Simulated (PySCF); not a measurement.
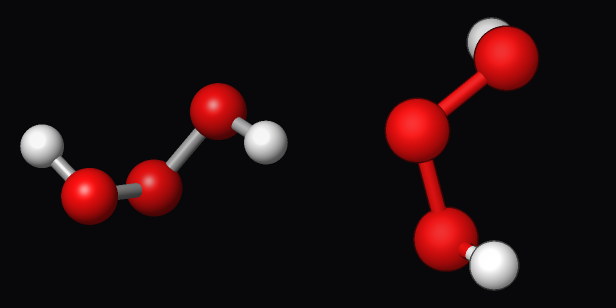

The same structure drawn twice, from different directions. Colours: oxygen red, hydrogen white.

Describe the molecule.

It has 5 atoms: 2 hydrogen and 3 oxygen (H2O3). SMILES: `OOO`. This geometry has C2 symmetry. Coordination: 3 O bent.

The parts below concern this one geometry. Atoms keep their numbers from picture to picture. The geometry was computed by an optimisation with PBE0/def2-TZVP.

**Geometry**

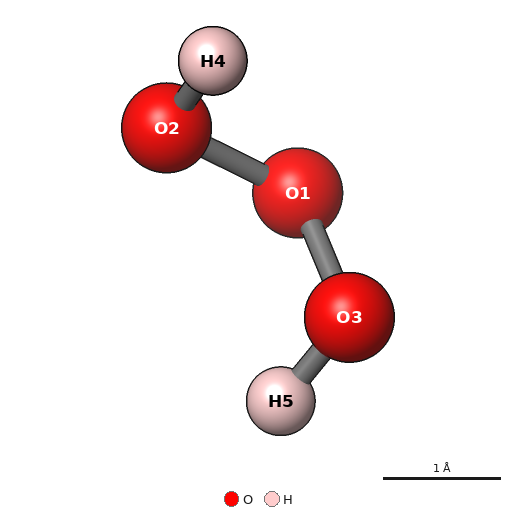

List the bonds and their lengths.

```tsv
bond	length (Å)	order
O1–O2	1.402	single
O1–O3	1.402	single
O2–H4	0.969	single
O3–H5	0.969	single
```

**Charges**

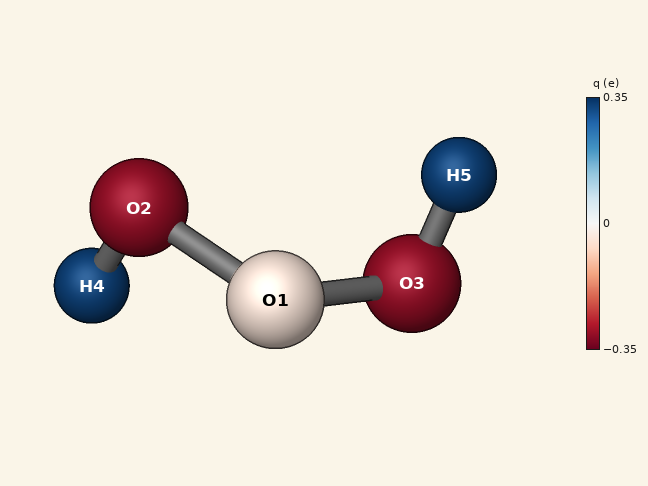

Atoms are coloured by their Mulliken charges. Properties computed with RKS-based PBE0, O def2-TZVP, H def2-TZVP; non-relativistic; density fitting (PySCF 2.14.0).

Give the Mulliken charges atom by atom.

```
atom  value (e)
  O1      −0.04
  O2      −0.30
  O3      −0.30
  H4       0.33
  H5       0.33
```

**Vibrations**

Harmonic vibrations computed with RKS-based PBE0, O def2-TZVP, H def2-TZVP; non-relativistic; density fitting (PySCF 2.14.0) at a stationary point of the same level.

**List the wavenumbers.**

9 modes: 380, 436, 559, 873, 994, 1412, 1421, 3752, 3756 cm⁻¹.

**Thermal motion**

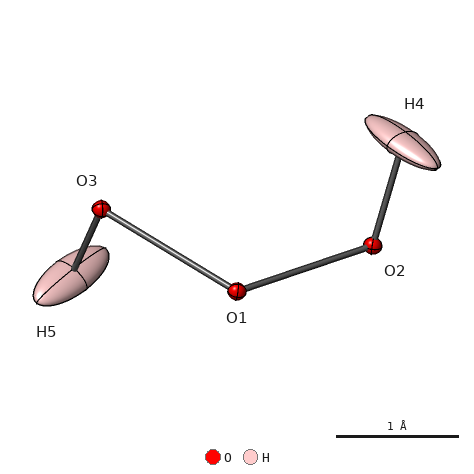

Displacement ellipsoids at the 50 % level, from the internal vibrations of the free molecule (harmonic, no overall translation or rotation; no half-axis is drawn under 0.075 Å). Vibrations computed with RKS-based PBE0, O def2-TZVP, H def2-TZVP; non-relativistic; density fitting (PySCF 2.14.0). Temperature: 600 K.

**Which atom moves most?**

H4, H5, with U_eq = 0.0327 Å².

**Does H4 move more along its bond or across it?**

Across it: the root-mean-square amplitude is 0.066 Å along the bond and up to 0.285 Å across, since bending and torsion are softer than stretching.

List U_eq and the three principal root-mean-square amplitudes for each kind of atom.

```tsv
atom	U_eq (Å²)	rms amplitudes (Å)
O1	0.00085	0.020, 0.030, 0.035
O2, O3	0.00081	0.012, 0.024, 0.041
H4, H5	0.0327	0.066, 0.112, 0.285
```

Mulliken values depend strongly on the basis set and can even reverse the polarity of a bond.

Timing: the PySCF run behind this (5 atoms in its input) took 63 s of wall time on 2 threads of Arm Neoverse N1. The host was shared, so the time is rough.
